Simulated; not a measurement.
CH4BFO2

| atom | x (Å) | y (Å) | z (Å) |
| --- | --- | --- | --- |
| B | 0.1929 | -1.0427 | -0.1792 |
| O | 0.9668 | -1.9054 | -0.8809 |
| O | 0.3442 | 0.2963 | -0.3103 |
| C | -0.4450 | 1.2254 | 0.4073 |
| H | 0.2095 | 1.8434 | 1.0248 |
| F | -0.7194 | -1.5630 | 0.6416 |
| H | 1.5946 | -1.4489 | -1.4455 |
| H | -0.9674 | 1.8680 | -0.3039 |
| H | -1.1763 | 0.7268 | 1.0460 |

The reactant side of a reaction path; geometry: PBE0-D4/def2-TZVP.

Level of theory: RKS PBE0-D4/def2-TZVPP.

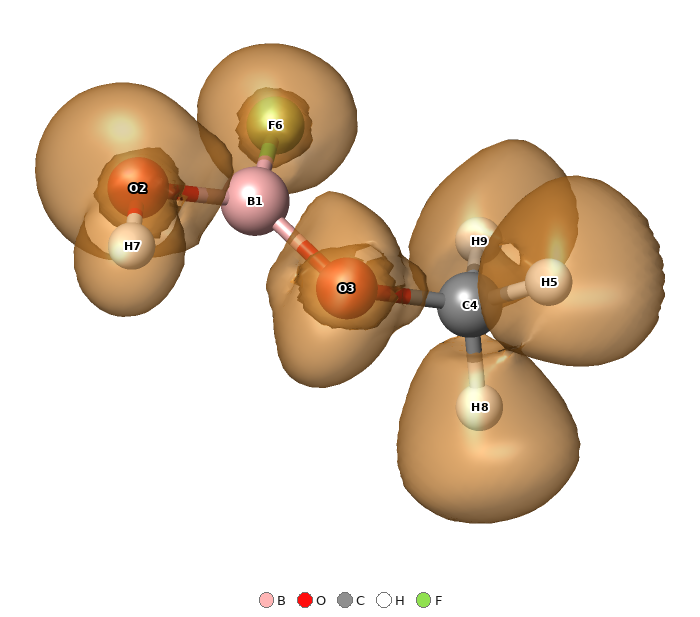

Figure 1. Isosurface of the electron localisation function at 0.75 (orange), seen at an oblique angle. Only the valence region is drawn (cores and ρ < 0.01 e/Å³ removed).

**Describe the localisation domains.**

The ELF exceeds this value in one region on F in which the atom's valence shell and bonds are merged, one region on O in which the atom's valence shell and bonds are merged, one joined region spread over several atoms (C, H), in which their bonds and any lone pairs are merged and one joined region spread over several atoms (H, O), in which their bonds and any lone pairs are merged. Along the contacts the grid gives the following. B–F (1.33 Å): the ELF peaks at about 0.85 between the atoms, as expected for a polar covalent bond. B–O (1.35 Å): the ELF peaks at about 0.90 between the atoms: a polar covalent bond.

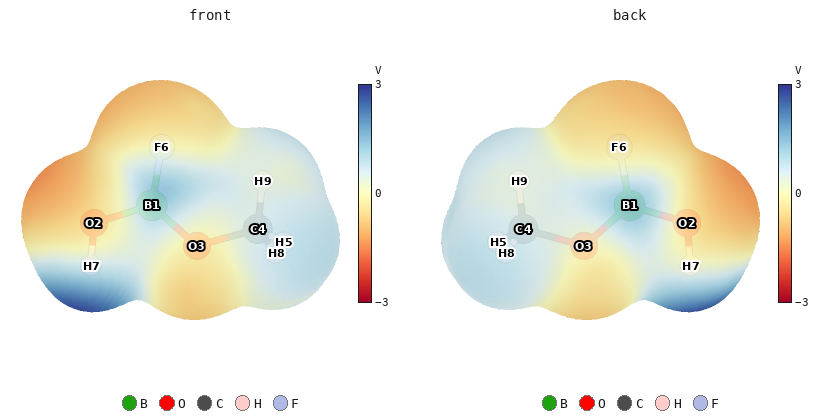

Figure 2. The molecular electrostatic potential painted on the density surface at 0.002 e/bohr³, seen from the front and from behind; red is negative and blue positive.

**Where is the surface potential most negative and most positive?**

The most negative region (about −1.4 V) lies over O2, the most positive (about +2.7 V) over H7. O2 is a likely acceptor of a hydrogen bond.

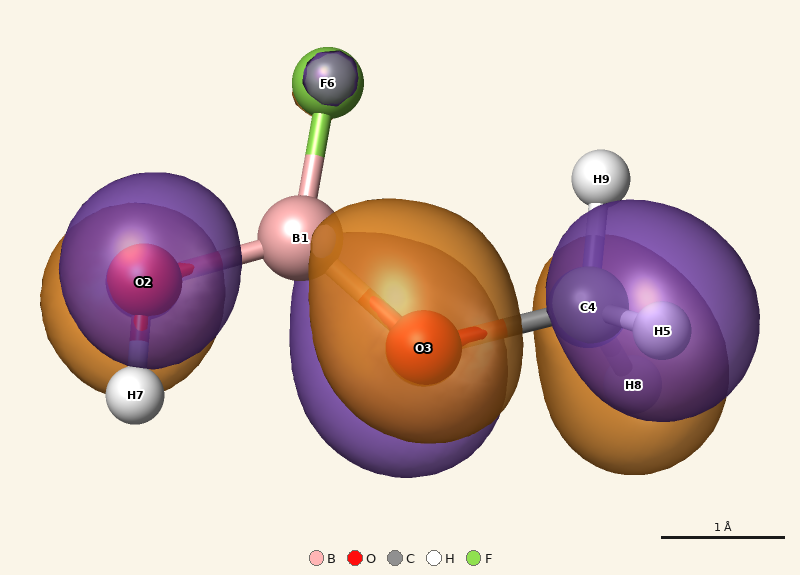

Figure 3. The HOMO at ±0.1 Å⁻³ᐟ² (orange and purple are the two phases), seen at a tilt.

**Describe this orbital and give its energy.**

Its weight (Hirshfeld) is mainly on O3 (about 45 %), O2 (about 20 %), C4 (about 15 %), B1 (about 5 %), H5 (about 5 %) and H8 (about 5 %). Its energy is −8.85 eV.

Time and hardware: the PBE0-D4/def2-TZVPP run behind this (9 atoms in its input) took 2 s (wall time) on 4 threads of Arm Neoverse V1. The command was `dft run in.yaml --threads 4 --pin off --events-out ev --progress --plain --max-ram 9574MiB`. The host was shared with other jobs. The program was a development build.
